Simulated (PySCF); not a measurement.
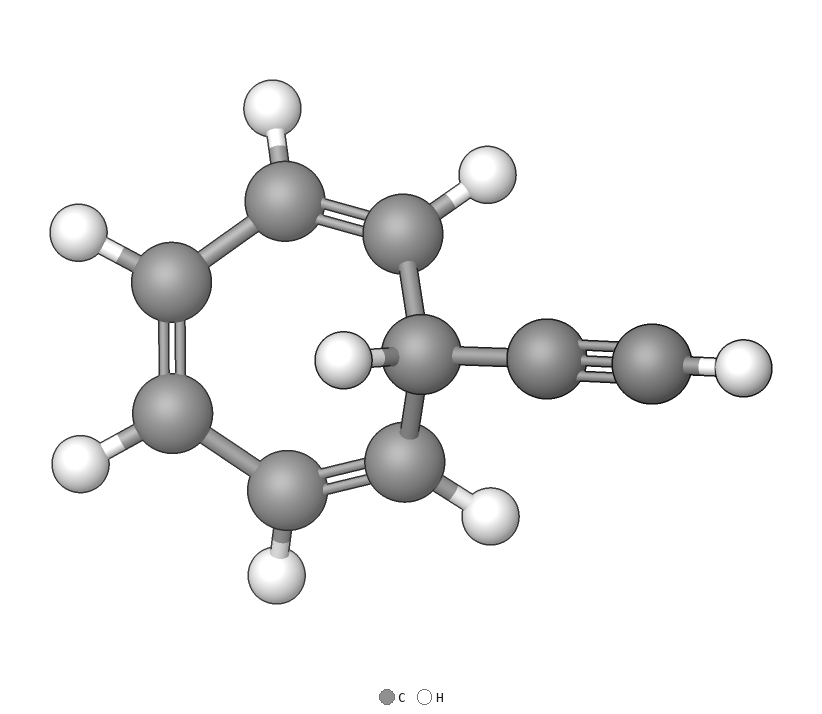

Computed geometry: GFN2-xTB optimisation. No frequency run is at hand to confirm it as a minimum. Properties computed with PBE0/pcSseg-1, gas phase (PySCF 2.14.0).

What is the dipole moment?

0.66 D.

Give the LUMO energy (Kohn–Sham orbital) at this level.

−1.01 eV.

What is the HOMO energy (Kohn–Sham orbital)?

−6.81 eV.

Timing: the PBE0/pcSseg-1 NMR shielding run behind this (17 atoms in its input) took 25 s of wall time on one thread of Arm Neoverse V2, with a peak memory of 0.86 GiB. The host was shared with other jobs.
